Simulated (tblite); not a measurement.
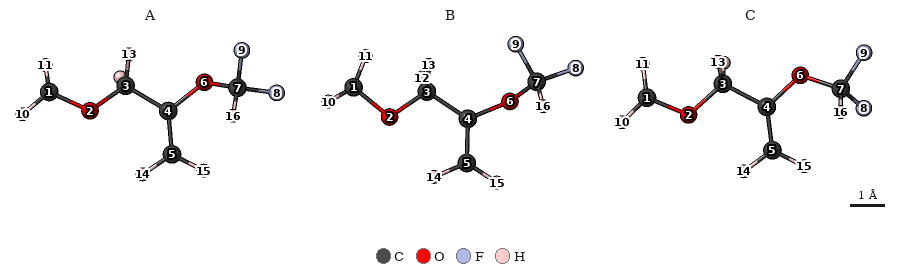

3 geometries from one relaxation of C5H7F2O2 (multiplicity 2), in shuffled order. A ball-and-stick model, seen face on.

Method: GFN2-xTB geometry optimisation, gas phase (tblite). 

Order the frames from highest to lowest energy.

B, A, C. They are steps 0, 75, 165, at +25.8 kcal/mol, +2.04 kcal/mol relative to the last. The energy falls by 25.8 kcal/mol in 165 geometry steps. F9 moves most after the best rigid fit: 1.48 Å. By element the largest moves are F 1.48 Å, O 1.02 Å, H 0.77 Å, C 0.56 Å. Some distances before and after: O6–C7 1.406 → 1.350 Å, C1–O2 1.405 → 1.363 Å, C1–H11 1.113 → 1.075 Å, C7–F8 1.387 → 1.357 Å. Bond angles that change, for instance: H10–C1–H11 107.0° → 121.7°, C3–C4–O6 123.7° → 109.1°, O2–C1–H11 106.5° → 119.8°. Among other motions, groups turn about O6–C7 by about 100°, C4–O6 by about 85°.

Time and hardware: the GFN2-xTB geometry optimisation behind this (16 atoms in its input) took 3.7 s of wall time on one thread of AMD EPYC, with a peak memory of 0.18 GiB. The host was shared, so the time is rough.
